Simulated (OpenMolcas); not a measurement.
## Single-point calculation of GeNH4O (charge +1) (part 1 of 2)

GeNH4O, charge +1, computed with MP2/def2-SVPD, RHF (OpenMolcas 26.06).

The geometry is that of the parent species in another charge or spin state. The geometry comes from this level: PBE0-D4/def2-TZVP.

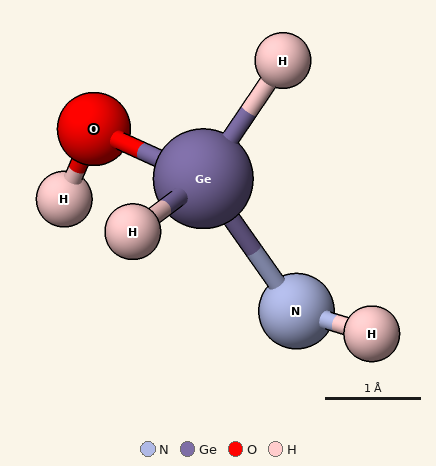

**Figure 1.** The structure (ball-and-stick view, seen at a tilt). Sticks mark near contacts.

**Input file**
```
* GeH4NO MP2

&GATEWAY
  BasLib = $CurrDir
  Coord
  7
  angstrom
  N       -1.180000      -0.629600      -0.704300
  Ge       0.091800       0.357900       0.227300
  O        1.488100      -0.708500       0.454200
  H       -2.073700      -0.127300      -0.724700
  H        0.468500       1.575300      -0.644200
  H       -0.348300       0.758200       1.642900
  H        1.614800      -1.294000      -0.296700
  Basis = def2-SVPD
  Group = NoSym

&SEWARD

&SCF
  Charge = 1
  Thresholds = 1e-10 1e-07 1e-07 1e-05
  PrOrbitals = 1 1

&MBPT2
  Frozen = 11
```

Run on 1 thread of Intel Xeon @ 2.50GHz (Skylake/Cascade Lake), 96 GiB of memory available, shared host.

Run as:
```bash
export MOLCAS_MEM=1860
pymolcas test.inp > test.log
```

**Log**
```
--- Start Module: gateway ---

                                              &GATEWAY

                       available to each process: 1.9 GB of memory, 1 thread

 Basis Set     1 Label: N.DEF2-SVPD
 Basis set is read from library:.
 basistype.tbl is not found

 Basis Set     2 Label: GE.DEF2-SVPD
 Basis set is read from library:.
 basistype.tbl is not found

 Basis Set     3 Label: O.DEF2-SVPD
 Basis set is read from library:.
 basistype.tbl is not found

 Basis Set     4 Label: H.DEF2-SVPD
 Basis set is read from library:.
 basistype.tbl is not found

++    Symmetry information:
      ---------------------

                    Character Table for C1

                             E
                    a        1  x, y, xy, Rz, z, xz, Ry, yz, Rx, I
--

++    Basis set information:
      ----------------------

      Basis set label: N.DEF2-SVPD.........

      Electronic valence basis set:
      ------------------
      Associated Effective Charge   7.000000 au
      Associated Actual Charge      7.000000 au
      Nuclear Model: Point charge

      Shell  nPrim  nBasis  Cartesian Spherical Contaminant
         s       8       4        X
         p       4       2        X
         d       2       2                 X

      Basis set label: GE.DEF2-SVPD.........

      Electronic valence basis set:
      ------------------
      Associated Effective Charge  32.000000 au
      Associated Actual Charge     32.000000 au
      Nuclear Model: Point charge

      Shell  nPrim  nBasis  Cartesian Spherical Contaminant
         s      15       6        X
         p      10       4        X
         d       7       4                 X

      Basis set label: O.DEF2-SVPD.........

      Electronic valence basis set:
      ------------------
      Associated Effective Charge   8.000000 au
      Associated Actual Charge      8.000000 au
      Nuclear Model: Point charge

      Shell  nPrim  nBasis  Cartesian Spherical Contaminant
         s       8       4        X
         p       5       3        X
         d       2       2                 X

      Basis set label: H.DEF2-SVPD.........

      Electronic valence basis set:
      ------------------
      Associated Effective Charge   1.000000 au
      Associated Actual Charge      1.000000 au
      Nuclear Model: Point charge

      Shell  nPrim  nBasis  Cartesian Spherical Contaminant
         s       4       2        X
         p       2       2        X
--

++    Molecular structure info:
      -------------------------

                    ************************************************
                    **** Cartesian Coordinates / bohr, angstrom ****
                    ************************************************

     Center  Label                x              y              z                     x              y              z
        1      N1              -2.229877      -1.189772      -1.330934             -1.180000      -0.629600      -0.704300
        2      GE2              0.173477       0.676333       0.429535              0.091800       0.357900       0.227300
        3      O3               2.812101      -1.338871       0.858314              1.488100      -0.708500       0.454200
        4      H4              -3.918725      -0.240562      -1.369485             -2.073700      -0.127300      -0.724700
        5      H5               0.885337       2.976886      -1.217362              0.468500       1.575300      -0.644200
        6      H6              -0.658192       1.432790       3.104631             -0.348300       0.758200       1.642900
        7      H7               3.051530      -2.445306      -0.560682              1.614800      -1.294000      -0.296700

                    ***************************************
                    *    InterNuclear Distances / bohr    *
                    ***************************************

               1 N1            2 GE2           3 O3            4 H4            5 H5            6 H6
    1 N1       0.000000
    2 GE2      3.515353        0.000000
    3 O3       5.498780        3.347721        0.000000
    4 H4       1.937703        4.563254        7.174496        0.000000
    5 H5       5.203699        2.917457        5.162035        5.783954        0.000000
    6 H6       5.387232        2.901731        4.977046        5.783502        4.842141        0.000000
    7 H7       5.482965        4.359856        1.815233        7.355237        5.875694        6.498937

               7 H7
    7 H7       0.000000

                    *******************************************
                    *    InterNuclear Distances / angstrom    *
                    *******************************************

               1 N1            2 GE2           3 O3            4 H4            5 H5            6 H6
    1 N1       0.000000
    2 GE2      1.860245        0.000000
    3 O3       2.909829        1.771538        0.000000
    4 H4       1.025388        2.414770        3.796580        0.000000
    5 H5       2.753679        1.543852        2.731631        3.060736        0.000000
    6 H6       2.850800        1.535530        2.633739        3.060498        2.562351        0.000000
    7 H7       2.901460        2.307136        0.960580        3.892224        3.109283        3.439089

               7 H7
    7 H7       0.000000

                    **************************************
                    *    Valence Bond Angles / degree    *
                    **************************************
                          Atom centers                 Phi
                      5 H5       2 GE2      6 H6       112.63
--

            Nuclear Potential Energy            203.94855753 au

--- Stop Module: gateway /rc=_RC_ALL_IS_WELL_ ---

--- Start Module: seward ---

                                              &SEWARD

                       available to each process: 1.9 GB of memory, 1 thread

               SEWARD will generate:
                  Multipole Moment integrals up to order  2
                  Kinetic Energy integrals
                  Nuclear Attraction integrals (point charge)
                  One-Electron Hamiltonian integrals
                  Velocity integrals
                  Orbital angular momentum around (  0.2402   0.1265   0.2483 )
                  Velocity quadrupole around (  0.2402   0.1265   0.2483 )
                  Two-Electron Repulsion integrals

                   Integrals are discarded if absolute value <: 1.00E-14
                   Integral cutoff threshold is set to       <: 1.00E-16

            Nuclear Potential Energy            203.94855753 au

      Basis set specifications :
      Symmetry species         a
      Basis functions          113

--- Stop Module: seward /rc=_RC_ALL_IS_WELL_ ---
--- Module seward spent 7 seconds ---

--- Start Module: scf ---

                                                &SCF

                       available to each process: 1.9 GB of memory, 1 thread

++    Input section:
      --------------

      Header of the integral files:

      Cartesian coordinates in angstrom:
      -----------------------------------------------------
      No.  Label        X            Y            Z
      -----------------------------------------------------
       1   N1        -1.18000000  -0.62960000  -0.70430000
       2   GE2        0.09180000   0.35790000   0.22730000
       3   O3         1.48810000  -0.70850000   0.45420000
       4   H4        -2.07370000  -0.12730000  -0.72470000
       5   H5         0.46850000   1.57530000  -0.64420000
       6   H6        -0.34830000   0.75820000   1.64290000
       7   H7         1.61480000  -1.29400000  -0.29670000
      -----------------------------------------------------
      Nuclear repulsion energy =  203.94855753
--

++    Orbital specifications:
      -----------------------

      Symmetry species               1
                                     a
      Frozen orbitals                0
      Aufbau                        25
      Start temperature = 0.500
      End temperature   = 0.010
      Temperature Factor= 0.460
      Deleted orbitals               0
      Total number of orbitals     113
      Number of basis functions    113
--

      Molecular charge                           1.000

++    Optimization specifications:
      ----------------------------

      SCF Algorithm: Conventional
      Minimized density differences are used
      Number of density matrices in core                 5
      Maximum number of NDDO SCF iterations            400
      Maximum number of HF SCF iterations              400
      Threshold for SCF energy change             1.00E-10
      Threshold for density matrix                1.00E-07
      Threshold for Fock matrix                   1.00E-07
      Threshold for linear dependence             1.00E-09
      Threshold at which DIIS is turned on        1.50E-01
      Maximum depth in the DIIS procedure                5
      Maximum depth in the BFGS Hessian update          30
      Threshold at which QNR/C2DIIS is turned on  7.50E-02
      Threshold for Norm(delta) (QNR/C2DIIS)      1.00E-05
      All orbitals punched on: SCFORB
--

      Input vectors read from INPORB
      Orbital file label: *Guess orbitals

++ Convergence information
                                   SCF        iterations: Energy and convergence statistics

Iter     Tot. SCF        One-elec.       Two-elec.     Energy      Max Dij or  Max Fij      DNorm      TNorm      AccCon     Time
         Energy          Energy          Energy        Change      Delta Norm                                                in Sec.

 The total and one-electron energies are shifted by a value of      2000. a.u.

   1  -199.911401273 -1434.338035541  1030.478076734   0.00E+00    1.22E-01*   3.09E+00*    1.16E+01   3.36E+02   None         1.
   2  -201.739282627 -1472.470242296  1066.782402135  -1.83E+00*   1.75E-01*   5.01E-01*    5.09E+01   3.41E+02   EDIIS        1.
   3  -200.806669202 -1450.921904236  1046.166677500   9.33E-01*   9.65E-02*   4.88E-01*    6.03E+00   3.38E+02   EDIIS        1.
   4  -205.547495243 -1469.460865425  1059.964812649  -4.74E+00*   1.94E-01*   4.22E-01*    4.45E+00   3.40E+02   EDIIS        1.
   5  -204.243209060 -1465.154365609  1056.962599016   1.30E+00*   1.01E-01*   1.46E-01*    2.40E+00   3.40E+02   EDIIS        1.
   6  -206.182713480 -1468.377518326  1058.246247312  -1.94E+00*   4.38E-02*   4.33E-02*    1.32E+00   3.40E+02   EDIIS        1.
   7  -206.216582902 -1467.835274299  1057.670133864  -3.39E-02*   8.93E-02*   2.75E-02*    5.66E-01   3.40E+02   EDIIS        1.
   8  -206.220482852 -1468.406165665  1058.237125279  -3.90E-03*   3.03E-02*   1.04E-02*    1.76E-01   3.40E+02   EDIIS        1.

       Fermi aufbau procedure completed!
      nOcc=   25
```

Cost: the OpenMolcas run behind this (7 atoms in its input) took 28 s of wall time on one thread of Intel Xeon Platinum 8259CL (Skylake/Cascade Lake). The machine was shared with other jobs.
